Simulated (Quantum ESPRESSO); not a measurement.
# BeSi (Pm-3m): what a setting does to the phonons

Aim: how the phonons of BeSi (Pm-3m) move with one setting, and at what cost.

Calculated with Quantum ESPRESSO 7.5; DFT LDA, scalar-relativistic, plane waves, JTH PAW pseudopotentials.

The structure was built from a prototype and need not be the compound's stable phase.

## (1) The starting structure

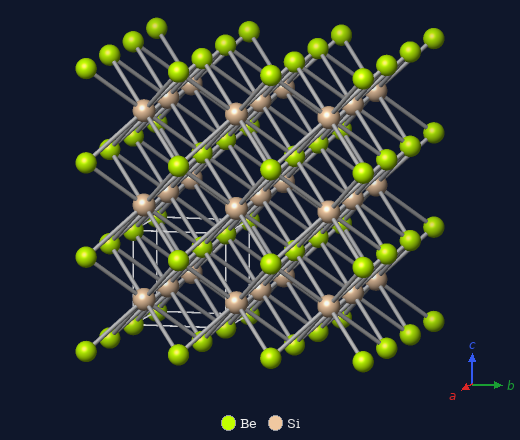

The starting structure, seen slightly off an axis (beryllium green, silicon light orange). 3×3×3 cells are drawn. Some periodic images of atoms are drawn too.

## (2) A probe with smearing

A cheap run with smearing and empty bands tells whether the crystal has a gap, which decides between fixed occupations and smearing later on.

probe.in reads:

```
&control
   calculation = 'scf'
   prefix = 'x'
   outdir = './tmp'
   pseudo_dir = './pseudo'
   tprnfor = .true.
   tstress = .true.
   verbosity = 'high'
/
&system
   ibrav = 1
   celldm(1) = 5.28302518
   nat = 2
   ntyp = 2
   ecutwfc = 50.0
   ecutrho = 250.0
   occupations = 'smearing'
   smearing = 'gaussian'
   degauss = 0.01
/
&electrons
   conv_thr = 1.0d-07
   mixing_beta = 0.7
   electron_maxstep = 100
/
ATOMIC_SPECIES
 Be      9.0122  Be.upf
 Si     28.0850  Si.upf
ATOMIC_POSITIONS crystal
 Be     0.000000000   0.000000000   0.000000000
 Si     0.500000000   0.500000000   0.500000000
K_POINTS automatic
 6 6 6 0 0 0
```

Command:

```bash
$ OMP_NUM_THREADS=1 mpirun -n 4 pw.x -nk 4 -in probe.in > probe.out
```

Output:

```text
[banners, grids, parts of the stress and lines that vanish by symmetry left out]
Program PWSCF v.7.5
     file Be.upf: wavefunction(s)  2P 0P renormalized
     file Si.upf: wavefunction(s)  0S 0P renormalized
[...]
kinetic-energy cutoff     =      50.0000  Ry
     charge density cutoff     =     250.0000  Ry
     scf convergence threshold =      1.0E-07
[...]
Exchange-correlation= SLA PW NOGX NOGC
                           (   1   4   0   0   0   0   0)
[...]
48 Sym. Ops., with inversion, found
[...]
(     0          1          0      )
                  (     0          0          1      )
[...]
(  0.0000000  1.0000000  0.0000000 )
                  (  0.0000000  0.0000000  1.0000000 )
[...]
(     0         -1          0      )
                  (     0          0          1      )
[...]
(  0.0000000 -1.0000000  0.0000000 )
[...]
(     0          0          1      )
                  (     1          0          0      )
[...]
( -1.0000000  0.0000000  0.0000000 )
                  (  0.0000000  1.0000000  0.0000000 )
[...]
number of k points=    20  Gaussian smearing, width (Ry)=  0.0100
[...]
End of self-consistent calculation
[...]
the Fermi energy is    10.3302 ev
!    total energy              =     -73.77656051 Ry
[...]
convergence has been achieved in   5 iterations
[...]
atom    1 type  1   force =     0.00000000    0.00000000    0.00000000
     atom    2 type  2   force =     0.00000000    0.00000000    0.00000000
[...]
Total force =     0.000000     Total SCF correction =     0.000000
[...]
total   stress  (Ry/bohr**3)                   (kbar)     P=       -6.59
[...]
XML data file, charge density, pseudopotentials, collected wavefunctions

   JOB DONE.
```

It took 1.4 s on 4 MPI ranks of Arm Neoverse V1, shared host.

This step gave:

* volume per atom: 10.92 Å³
* pressure: -0.659 GPa
* gap on the k-mesh: 0 eV

No gap opens on this mesh, so smearing is kept; the start stands at -0.66 GPa.

## (3) Relaxation

Frequencies change by per cents with a per cent of volume, so the structure is first brought to rest at this level of theory.

relax.in reads:

```
&control
   calculation = 'vc-relax'
   prefix = 'x'
   outdir = './tmp'
   pseudo_dir = './pseudo'
   tprnfor = .true.
   tstress = .true.
   forc_conv_thr = 2.0d-05
   etot_conv_thr = 1.0d-07
   nstep = 40
/
&system
   ibrav = 1
   celldm(1) = 5.28302518
   nat = 2
   ntyp = 2
   ecutwfc = 50.0
   ecutrho = 250.0
   occupations = 'smearing'
   smearing = 'mv'
   degauss = 0.02
/
&electrons
   conv_thr = 1.0d-11
   mixing_beta = 0.7
   electron_maxstep = 100
/
&ions
/
&cell
   press_conv_thr = 0.2
/
ATOMIC_SPECIES
 Be      9.0122  Be.upf
 Si     28.0850  Si.upf
ATOMIC_POSITIONS crystal
 Be     0.000000000   0.000000000   0.000000000
 Si     0.500000000   0.500000000   0.500000000
K_POINTS automatic
 12 12 12 0 0 0
```

Command:

```bash
$ OMP_NUM_THREADS=1 mpirun -n 4 pw.x -nk 4 -in relax.in > relax.out
```

Output:

```text
[banners, grids, parts of the stress and lines that vanish by symmetry left out]
[banner, memory and clock lines left out]
Program PWSCF v.7.5

[...]
kinetic-energy cutoff     =      50.0000  Ry
     charge density cutoff     =     250.0000  Ry
     scf convergence threshold =      1.0E-11
[...]
energy convergence thresh.=      1.0E-07
     force convergence thresh. =      2.0E-05
     press convergence thresh. =      2.0E-01
     Exchange-correlation= SLA PW NOGX NOGC
                           (   1   4   0   0   0   0   0)
[...]
48 Sym. Ops., with inversion, found
[...]
number of k points=    84  Marzari-Vanderbilt smearing, width (Ry)=  0.0200
[...]
End of self-consistent calculation
[...]
the Fermi energy is    10.5852 ev
!    total energy              =     -73.78105185 Ry
[...]
convergence has been achieved in   7 iterations
[...]
atom    1 type  1   force =     0.00000000    0.00000000    0.00000000
     atom    2 type  2   force =     0.00000000    0.00000000    0.00000000
     Total force =     0.000000     Total SCF correction =     0.000000
[...]
total   stress  (Ry/bohr**3)                   (kbar)     P=        0.06
[...]
bfgs converged in   1 scf cycles and   0 bfgs steps
[...]
End of BFGS Geometry Optimization
     Final enthalpy           =     -73.7810518527 Ry
[...]
CELL_PARAMETERS (alat=  5.28302518)
[...]
ATOMIC_POSITIONS (crystal)
Be               0.0000000000        0.0000000000        0.0000000000
Si               0.5000000000        0.5000000000        0.5000000000
[...]
Final scf calculation at the relaxed structure.
[...]
kinetic-energy cutoff     =      50.0000  Ry
     charge density cutoff     =     250.0000  Ry
     scf convergence threshold =      1.0E-11
[...]
press convergence thresh. =      2.0E-01
     Exchange-correlation= SLA PW NOGX NOGC
                           (   1   4   0   0   0   0   0)
[...]
48 Sym. Ops., with inversion, found
[...]
number of k points=    84  Marzari-Vanderbilt smearing, width (Ry)=  0.0200
[...]
c_bands:  1 eigenvalues not converged
     c_bands:  1 eigenvalues not converged
     c_bands:  1 eigenvalues not converged
[...]
End of self-consistent calculation
[...]
the Fermi energy is    10.5852 ev
!    total energy              =     -73.78105185 Ry
[...]
convergence has been achieved in   7 iterations
[...]
atom    1 type  1   force =     0.00000000    0.00000000    0.00000000
     atom    2 type  2   force =     0.00000000    0.00000000    0.00000000
     Total force =     0.000000     Total SCF correction =     0.000000
[...]
total   stress  (Ry/bohr**3)                   (kbar)     P=        0.07
[...]
XML data file, charge density, pseudopotentials, collected wavefunctions
```

Run time: 5.2 s. Hardware: 4 MPI ranks.

Little changed from the start: no atom moved by 0.005 Å and no cell edge by 0.1 %.

This step gave:

```yaml
pressure: 0.007000 GPa
```

## (4) Ground state

Perturbation theory inherits every error of the wavefunctions, so the threshold is set near the limit of the arithmetic. Smearing stays on, as the first look found no gap above 0.3 eV.

scf.in reads:

```
&control
   calculation = 'scf'
   prefix = 'x'
   outdir = './tmp'
   pseudo_dir = './pseudo'
   tprnfor = .true.
   tstress = .true.
/
&system
   ibrav = 1
   celldm(1) = 5.28302518
   nat = 2
   ntyp = 2
   ecutwfc = 50.0
   ecutrho = 250.0
   occupations = 'smearing'
   smearing = 'mv'
   degauss = 0.02
/
&electrons
   conv_thr = 1.0d-12
   mixing_beta = 0.7
   electron_maxstep = 100
/
ATOMIC_SPECIES
 Be      9.0122  Be.upf
 Si     28.0850  Si.upf
ATOMIC_POSITIONS crystal
 Be     0.000000000   0.000000000   0.000000000
 Si     0.500000000   0.500000000   0.500000000
K_POINTS automatic
 12 12 12 0 0 0
```

Command:

```bash
$ OMP_NUM_THREADS=1 mpirun -n 4 pw.x -nk 4 -in scf.in > scf.out
```

Output:

```text
[banners, grids, parts of the stress and lines that vanish by symmetry left out]
[banner, memory and clock lines left out]
Program PWSCF v.7.5

[...]
kinetic-energy cutoff     =      50.0000  Ry
     charge density cutoff     =     250.0000  Ry
     scf convergence threshold =      1.0E-12
[...]
Exchange-correlation= SLA PW NOGX NOGC
                           (   1   4   0   0   0   0   0)
[...]
48 Sym. Ops., with inversion, found
[...]
number of k points=    84  Marzari-Vanderbilt smearing, width (Ry)=  0.0200
[...]
End of self-consistent calculation
[...]
the Fermi energy is    10.5852 ev
!    total energy              =     -73.78105185 Ry
[...]
convergence has been achieved in   8 iterations
[...]
atom    1 type  1   force =     0.00000000    0.00000000    0.00000000
     atom    2 type  2   force =     0.00000000    0.00000000    0.00000000
     Total force =     0.000000     Total SCF correction =     0.000000
[...]
total   stress  (Ry/bohr**3)                   (kbar)     P=        0.06
[...]
XML data file, charge density, pseudopotentials, collected wavefunctions
```

Elapsed: 3 s, on 4 MPI ranks; 12 s of CPU time.

This step gave:

```
pressure : 0.006000 GPa
```

The cell stands at 0.0060 GPa, close enough for phonons.

## (5) Ground state, cutoff 18 Ry

Energy, stress and frequencies converge at unlike rates, so the cutoff is scanned on the frequencies themselves.

scf.in: that of step 4 with these lines changed.

```diff
@@ -13,4 +13,4 @@
    ntyp = 2
-   ecutwfc = 50.0
-   ecutrho = 250.0
+   ecutwfc = 18.0
+   ecutrho = 90.0
    occupations = 'smearing'
```

Output:

```text
[banners, grids, parts of the stress and lines that vanish by symmetry left out]
[banner, memory and clock lines left out]
Program PWSCF v.7.5

[...]
kinetic-energy cutoff     =      18.0000  Ry
     charge density cutoff     =      90.0000  Ry
     scf convergence threshold =      1.0E-12
[...]
Exchange-correlation= SLA PW NOGX NOGC
                           (   1   4   0   0   0   0   0)
[...]
48 Sym. Ops., with inversion, found
[...]
number of k points=    84  Marzari-Vanderbilt smearing, width (Ry)=  0.0200
[...]
End of self-consistent calculation
[...]
the Fermi energy is    10.5756 ev
!    total energy              =     -73.54903507 Ry
[...]
convergence has been achieved in   8 iterations
[...]
atom    1 type  1   force =     0.00000000    0.00000000    0.00000000
     atom    2 type  2   force =     0.00000000    0.00000000    0.00000000
     Total force =     0.000000     Total SCF correction =     0.000000
[...]
total   stress  (Ry/bohr**3)                   (kbar)     P=     -831.26
[...]
XML data file, charge density, pseudopotentials, collected wavefunctions
```

It took 1.2 s on 4 MPI ranks.

[end of part 1 of 7]

[Host names and launcher messages were left out of these logs when they were recorded.]

[Logs are printed without paths, hosts, clocks, repeated set-up lines and the standing remarks that a program may print on its own settings, such as how far it seeks lower states.]

[Hosts, paths, dates, database ids (printed as entryN), source tags and the programs' standing remarks are cut or masked in the printed files.]
